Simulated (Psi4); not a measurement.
**SiO$_{2}$: geometry relaxation (part 1 of 3)**

System: SiO$_{2}$.
Method: B3LYP/def2-SVPD, RKS (Psi4 1.11).

The geometry comes from this level: PBE0-D4/def2-TZVP.

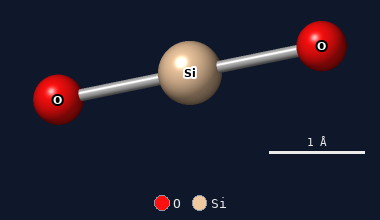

Fig. 1: The starting structure (ball-and-stick view, seen at a tilt). Bond lengths as drawn: O–Si 1.51 Å.

### Input file (run.py)
```python
import psi4

psi4.set_memory('1600 MB')
psi4.set_num_threads(1)
psi4.set_output_file('psi4.out', False)

geom = psi4.geometry("""
0 1
O      1.31851861     2.32360724     0.98031432
Si    -0.00001890     0.00000000     0.00000000
O     -1.31851861    -2.32362614    -0.98031432
units bohr
symmetry c1
""")

options = {'basis': 'def2-SVPD'}
psi4.set_options(options)

e, wfn = psi4.optimize("b3lyp", molecule=geom, return_wfn=True)
print('E =', round(e, 9))
print(geom.to_string(dtype='xyz', units='Angstrom'))
for k, v in sorted(psi4.core.scalar_variables().items()):
    print(f'{k:45s} {v:18.10f}')
```

Run on 1 thread of AMD EPYC (Zen 5), 32 GiB of memory available, shared host.

Command:
```bash
python run.py
```

### The program's output
```
Psi4 1.11 release

gradient() will perform analytic gradient computation.

   => Loading Basis Set <=

    Name: DEF2-SVPD
    Role: ORBITAL
    Keyword: BASIS

         ---------------------------------------------------------
                                   SCF
                              RKS Reference
                        1 Threads,   1525 MiB Core
         ---------------------------------------------------------

  ==> Geometry <==

    Molecular point group: c1
    Full point group: C_inf_v

    Geometry (in Bohr), charge = 0, multiplicity = 1:

       Center              X                  Y                   Z               Mass
    ------------   -----------------  -----------------  -----------------  -----------------
         O           -0.000011256917    -0.000000203753     2.845822337489    15.994914619570
         SI          -0.000011256917    -0.000000203753    -0.000000555288    27.976926534650
         O            0.000030946547     0.000000560141    -2.845821366227    15.994914619570

  Running in c1 symmetry.

  Rotational constants: A = ************  B =      0.23236  C =      0.23236 [cm^-1]
  Rotational constants: A = ************  B =   6966.06612  C =   6966.06612 [MHz]
  Nuclear repulsion =   89.956439058073471

  Charge       = 0
  Multiplicity = 1
  Electrons    = 30
  Nalpha       = 15
  Nbeta        = 15

  ==> Algorithm <==

  SCF Algorithm Type is DF.
  DIIS enabled.
  MOM disabled.
  Fractional occupation disabled.
  Guess Type is SAD.
  Energy threshold   = 1.00e-08
  Density threshold  = 1.00e-08
  Integral threshold = 1.00e-12

  ==> Primary Basis <==

  Basis Set: DEF2-SVPD
    Blend: DEF2-SVPD
    Number of shells: 28
    Number of basis functions: 70
    Number of Cartesian functions: 76
    Spherical Harmonics?: true
    Max angular momentum: 2

  ==> DFT Potential <==

   => LibXC <=

    Version 7.1.2

   => Composite Functional: B3LYP <=

    B3LYP Hyb-GGA Exchange-Correlation Functional

    Deriv               =              1
    GGA                 =           TRUE
    Meta                =          FALSE

    Exchange Hybrid     =           TRUE
    MP2 Hybrid          =          FALSE

   => Exchange Functionals <=

    0.0800   Slater exchange
    0.7200         Becke 88

   => Exact (HF) Exchange <=

    0.2000               HF

   => Correlation Functionals <=

    0.1900   Vosko, Wilk & Nusair (VWN5_RPA)
    0.8100   Lee, Yang & Parr

   => LibXC Density Thresholds  <==

    XC_HYB_GGA_XC_B3LYP:  1.00E-15

   => Molecular Quadrature <=

    Radial Scheme          =       TREUTLER
    Pruning Scheme         =           NONE
    Nuclear Scheme         =       TREUTLER

    Blocking Scheme        =         OCTREE
    BS radius alpha        =              1
    Pruning alpha          =              1
    Radial Points          =             75
    Spherical Points       =            302
    Total Points           =          65772
    Total Blocks           =            568
    Max Points             =            256
    Max Functions          =             69
    Weights Tolerance      =       1.00E-15

   => Loading Basis Set <=

    Name: (DEF2-SVPD AUX)
    Role: JKFIT
    Keyword: DF_BASIS_SCF

  ==> Integral Setup <==

  DFHelper Memory: AOs need 0.012 GiB; user supplied 1.001 GiB.
  SCF_SUBTYPE=INCORE selected. In-core MEM_DF algorithm will be used.
  Using in-core AOs.

  ==> MemDFJK: Density-Fitted J/K Matrices <==

    J tasked:                   Yes
    K tasked:                   Yes
    wK tasked:                   No
    Memory [MiB]:              1024
    Algorithm:                 Core
    Schwarz Cutoff:           1E-12
    Mask sparsity (%):       0.6939
    Fitting Condition:        1E-10

   => Auxiliary Basis Set <=

  Basis Set: (DEF2-SVPD AUX)
    Blend: DEF2-UNIVERSAL-JKFIT
    Number of shells: 88
    Number of basis functions: 282
    Number of Cartesian functions: 341
    Spherical Harmonics?: true
    Max angular momentum: 4

  Cached 100.0% of DFT collocation blocks in 0.117 [GiB].

  Minimum eigenvalue in the overlap matrix is 2.9737650112E-04.
  Reciprocal condition number of the overlap matrix is 5.3238179584E-05.
    Using symmetric orthogonalization.

  ==> Pre-Iterations <==

  SCF Guess: Superposition of Atomic Densities via on-the-fly atomic UHF (no occupation information).

   -------------------------
    Irrep   Nso     Nmo
   -------------------------
     A         70      70
   -------------------------
    Total      70      70
   -------------------------

  ==> Iterations <==

                           Total Energy        Delta E     RMS |[F,P]|

   @DF-RKS iter SAD:  -439.19357232829088   -4.39194e+02   0.00000e+00
   @DF-RKS iter   1:  -439.24457079128581   -5.09985e-02   1.59579e-02 DIIS/ADIIS
   @DF-RKS iter   2:  -436.91729068238863    2.32728e+00   3.43383e-02 DIIS/ADIIS
   @DF-RKS iter   3:  -439.74824309844456   -2.83095e+00   2.53930e-03 DIIS/ADIIS
   @DF-RKS iter   4:  -439.75820886918814   -9.96577e-03   6.63549e-04 DIIS/ADIIS
   @DF-RKS iter   5:  -439.75907261010622   -8.63741e-04   2.67777e-04 DIIS/ADIIS
   @DF-RKS iter   6:  -439.75921163293367   -1.39023e-04   4.17249e-05 DIIS
   @DF-RKS iter   7:  -439.75921498813932   -3.35521e-06   2.20853e-06 DIIS
   @DF-RKS iter   8:  -439.75921498394717    4.19215e-09   2.64842e-06 DIIS
   @DF-RKS iter   9:  -439.75921499808425   -1.41371e-08   3.40282e-07 DIIS
   @DF-RKS iter  10:  -439.75921499830866   -2.24418e-10   2.95179e-08 DIIS
   @DF-RKS iter  11:  -439.75921499831014   -1.47793e-12   8.52449e-10 DIIS
  Energy and wave function converged.

  ==> Post-Iterations <==

   Electrons on quadrature grid:
      Ntotal   =   30.0000103780 ; deviation = 1.038e-05

    Orbital Energies [Eh]
    ---------------------

    Doubly Occupied:

       1A    -66.219903     2A    -19.175367     3A    -19.175358
       4A     -5.386354     5A     -3.749701     6A     -3.749701
       7A     -3.744290     8A     -0.997231     9A     -0.971303
      10A     -0.477888    11A     -0.410526    12A     -0.400293
      13A     -0.400293    14A     -0.360626    15A     -0.360626

    Virtual:

      16A     -0.139186    17A     -0.034736    18A     -0.034736
      19A      0.040950    20A      0.090802    21A      0.090802
      22A      0.098393    23A      0.113309    24A      0.113309
      25A      0.118325    26A      0.132215    27A      0.132215
      28A      0.177965    29A      0.256751    30A      0.290499
      31A      0.290499    32A      0.347041    33A      0.424859
      34A      0.424859    35A      0.428347    36A      0.456701
      37A      0.456701    38A      0.457770    39A      0.457770
      40A      0.489704    41A      0.530495    42A      0.530495
      43A      0.609613    44A      0.648531    45A      0.648531
      46A      0.681331    47A      0.681331    48A      0.798785
      49A      0.838215    50A      0.838215    51A      0.923141
      52A      1.193416    53A      1.193416    54A      1.234706
      55A      1.236712    56A      1.368521    57A      1.368521
      58A      1.393924    59A      1.553018    60A      1.718249
      61A      2.773345    62A      2.773361    63A      2.795999
      64A      2.795999    65A      2.810111    66A      2.810127
      67A      2.935817    68A      2.935817    69A      3.299717
      70A      3.533511

    Final Occupation by Irrep:
              A
    DOCC [    15 ]
    NA   [    15 ]
    NB   [    15 ]

  @DF-RKS Final Energy:  -439.75921499831014

   => Energetics <=

    Nuclear Repulsion Energy =             89.9564390580734710
    One-Electron Energy =                -786.2961411450779678
    Two-Electron Energy =                 287.3137719288860126
    DFT Exchange-Correlation Energy =     -30.7332848401916543
    Empirical Dispersion Energy =           0.0000000000000000
    VV10 Nonlocal Energy =                  0.0000000000000000
    Total Energy =                       -439.7592149983101422

Computation Completed

Properties will be evaluated at   0.000000,   0.000000,   0.000000 [a0]

Properties computed using the SCF density matrix

 Multipole Moments:

 ------------------------------------------------------------------------------------
     Multipole            Electronic (a.u.)      Nuclear  (a.u.)        Total (a.u.)
 ------------------------------------------------------------------------------------

 L = 1.  Multiply by 2.5417464519 to convert [e a0] to [Debye]
 Dipole X            :         -0.0000235           -0.0000001           -0.0000236
 Dipole Y            :         -0.0000004           -0.0000000           -0.0000004
 Dipole Z            :         -0.0000013           -0.0000000           -0.0000013
 Magnitude           :                                                    0.0000236

 ------------------------------------------------------------------------------------

	total time  =          2 seconds =       0.03 minutes

         ------------------------------------------------------------
                                   SCF GRAD
         ------------------------------------------------------------

  ==> Geometry <==

    Molecular point group: c1
    Full point group: C_inf_v

    Geometry (in Bohr), charge = 0, multiplicity = 1:

       Center              X                  Y                   Z               Mass
    ------------   -----------------  -----------------  -----------------  -----------------
         O           -0.000011256917    -0.000000203753     2.845822337489    15.994914619570
         SI          -0.000011256917    -0.000000203753    -0.000000555288    27.976926534650
         O            0.000030946547     0.000000560141    -2.845821366227    15.994914619570

  Nuclear repulsion =   89.956439058073471

  ==> Basis Set <==

  Basis Set: DEF2-SVPD
    Blend: DEF2-SVPD
    Number of shells: 28
    Number of basis functions: 70
    Number of Cartesian functions: 76
    Spherical Harmonics?: true
    Max angular momentum: 2

  ==> DFJKGrad: Density-Fitted SCF Gradients <==

    Gradient:                    1
    J tasked:                  Yes
    K tasked:                  Yes
    wK tasked:                  No
    Integrals threads:           1
    Memory [MiB]:             1144
    Schwarz Cutoff:          1E-12
    Fitting Condition:       1E-10

   => Auxiliary Basis Set <=

  Basis Set: (DEF2-SVPD AUX)
    Blend: DEF2-UNIVERSAL-JKFIT
    Number of shells: 88
    Number of basis functions: 282
    Number of Cartesian functions: 341
    Spherical Harmonics?: true
    Max angular momentum: 4

   => Molecular Quadrature <=

    Radial Scheme          =       TREUTLER
    Pruning Scheme         =           NONE
    Nuclear Scheme         =       TREUTLER

    Blocking Scheme        =         OCTREE
    BS radius alpha        =              1
    Pruning alpha          =              1
    Radial Points          =             75
    Spherical Points       =            302
    Total Points           =          65772
    Total Blocks           =            568
    Max Points             =            256
    Max Functions          =             69
    Weights Tolerance      =       1.00E-15

  -Total Gradient:
     Atom            X                  Y                   Z
    ------   -----------------  -----------------  -----------------
       1        0.000000594914     0.000000010768    -0.024087940031
       2       -0.000000828462    -0.000000014995    -0.000001327354
       3        0.000000237671     0.000000004302     0.024089267310

	total time  =          0 seconds =       0.00 minutes

    			-----------------------------------------

    			 OPTKING 3.0: for geometry optimizations

    			        with contributions from

    			-----------------------------------------

	                            ===> Fragment 1 <==

	 Z (Atomic Numbers)          Masses                          Geom
	       8.000000            15.994915         -0.00001126 -0.00000020  2.84582234
	      14.000000            27.976927         -0.00001126 -0.00000020 -0.00000056
	       8.000000            15.994915          0.00003095  0.00000056 -2.84582137

	 - Coordinate -           - BOHR/RAD -       - ANG/DEG -
	 R(1,2)           =         2.845823           1.505945
	 R(2,3)           =         2.845821           1.505944
	 L(1,2,3)         =         3.141578         179.999150
	 l(1,2,3)         =         3.141593         180.000000

	        --- Internal Coordinate Step in ANG or DEG, aJ/ANG or AJ/DEG ---
	-------------------------------------------------------------------------------
	           Coordinate      Previous         Force          Change          New
	           ----------      --------        ------          ------        ------
	               R(1,2)       1.50594        0.19845        0.01702       1.52296
	               R(2,3)       1.50594        0.19846        0.01702       1.52296
	             L(1,2,3)     179.99915        0.00000        0.00038     179.99953
	             l(1,2,3)     180.00000        0.00000        0.00000     180.00000
	-------------------------------------------------------------------------------

	                                 ==> Convergence Check <==

	Measures of convergence in internal coordinates in au.

	Criteria marked as inactive (o), active & met (*), and active & unmet ( ).

	----------------------------------------------------------------------------------------------~
	   Step    Total Energy     Delta E     Max Force     RMS Force      Max Disp      RMS Disp   ~
	----------------------------------------------------------------------------------------------~
	  Convergence Criteria     1.00e-06 *    3.00e-04 *             o    1.20e-03 *             o~
	----------------------------------------------------------------------------------------------~
	     1    -439.75921500   -4.40e+02      2.41e-02      1.70e-02 o    3.22e-02      2.27e-02 o  ~
	----------------------------------------------------------------------------------------------

Next Geometry in Ang
	Fragment 1 (Ang)

	    O  -0.0000077454  -0.0000001402   1.5229639218
	   Si  -0.0000026322  -0.0000000476  -0.0000000079
	    O   0.0000148401   0.0000002686  -1.5229636937

    Structure for next step:
    Molecular point group: c1
    Full point group: C_inf_v

    Geometry (in Bohr), charge = 0, multiplicity = 1:

    O           -0.000006230577     0.000000000000     2.877984603168
    SI          -0.000006230577     0.000000000000    -0.000000122910
    O            0.000017128565    -0.000000000001    -2.877984388184

gradient() will perform analytic gradient computation.

  ==> Geometry <==

    Molecular point group: c1
    Full point group: C_inf_v

    Geometry (in Bohr), charge = 0, multiplicity = 1:

       Center              X                  Y                   Z               Mass
    ------------   -----------------  -----------------  -----------------  -----------------
         O           -0.000006230577     0.000000000000     2.877984603168    15.994914619570
         SI          -0.000006230577     0.000000000000    -0.000000122910    27.976926534650
         O            0.000017128565    -0.000000000001    -2.877984388184    15.994914619570

  Running in c1 symmetry.

  Rotational constants: A = ************  B =      0.22720  C =      0.22720 [cm^-1]
  Rotational constants: A = ************  B =   6811.23888  C =   6811.23888 [MHz]
  Nuclear repulsion =   88.951139375724125

  Charge       = 0
  Multiplicity = 1
  Electrons    = 30
  Nalpha       = 15
  Nbeta        = 15

  ==> Algorithm <==

  SCF Algorithm Type is DF.
  DIIS enabled.
  MOM disabled.
  Fractional occupation disabled.
  Guess Type is READ.
  Energy threshold   = 1.00e-08
  Density threshold  = 1.00e-08
  Integral threshold = 1.00e-12

   => Molecular Quadrature <=

    Radial Scheme          =       TREUTLER
    Pruning Scheme         =           NONE
    Nuclear Scheme         =       TREUTLER

    Blocking Scheme        =         OCTREE
    BS radius alpha        =              1
    Pruning alpha          =              1
    Radial Points          =             75
    Spherical Points       =            302
    Total Points           =          65786
    Total Blocks           =            575
    Max Points             =            255
    Max Functions          =             69
    Weights Tolerance      =       1.00E-15

   => Loading Basis Set <=

    Name: DEF2-SVPD
    Role: ORBITAL
    Keyword: BASIS

  Reading orbitals from file scr/psi4.default.2952.180.npy, no projection.

  ==> Integral Setup <==

  DFHelper Memory: AOs need 0.012 GiB; user supplied 1.000 GiB.
  SCF_SUBTYPE=INCORE selected. In-core MEM_DF algorithm will be used.
  Using in-core AOs.

  ==> MemDFJK: Density-Fitted J/K Matrices <==

    J tasked:                   Yes
    K tasked:                   Yes
    wK tasked:                   No
    Memory [MiB]:              1023
    Algorithm:                 Core
    Schwarz Cutoff:           1E-12
    Mask sparsity (%):       0.7755
    Fitting Condition:        1E-10

   => Auxiliary Basis Set <=

  Basis Set: (DEF2-SVPD AUX)
    Blend: DEF2-UNIVERSAL-JKFIT
    Number of shells: 88
    Number of basis functions: 282
    Number of Cartesian functions: 341
    Spherical Harmonics?: true
    Max angular momentum: 4

  Cached 100.0% of DFT collocation blocks in 0.118 [GiB].

  Minimum eigenvalue in the overlap matrix is 3.0921907537E-04.
  Reciprocal condition number of the overlap matrix is 5.5604742602E-05.
    Using symmetric orthogonalization.

  ==> Pre-Iterations <==

  SCF Guess: Orbitals guess was supplied from a previous computation.
```

Timing: the Psi4 run behind this (3 atoms in its input) took 5.4 s of wall time on one thread of AMD EPYC 9R45 (Zen 5). The machine was shared, so the time is rough.
